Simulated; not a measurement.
# Transmission: Al chain with two Li atoms in line

The transmission of an Al chain with two Li atoms in line, at zero bias (PBE). The grey steps count the channels that the perfect lead has open at each energy, the most that could pass. Both spins are treated alike.

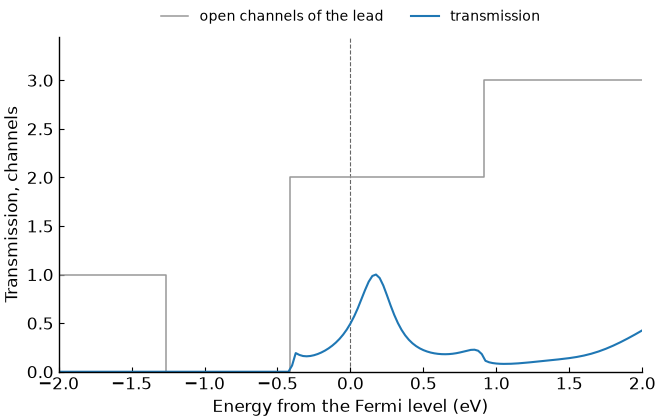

At the Fermi level the lead offers two channels for each spin, of which 0.497 gets through. That makes a conductance of 0.497 G₀ (G₀ = 2e²/h) at low temperature; averaged over the energies that count at 300 K it is 0.513 G₀. The leads are straight, evenly spaced chains, which a free chain of such atoms needn't be. Between the leads the chain isn't straight: an atom stands 1.4 Å off the axis.

Values given without a source come from calculations.

Measured cost: 66 s on 4 threads of AMD EPYC 7R43 (Zen 3), shared host (SCF and transmission, PBE, LiAl7, 16 atoms, k-mesh 1×1×2, cutoff 420 eV).
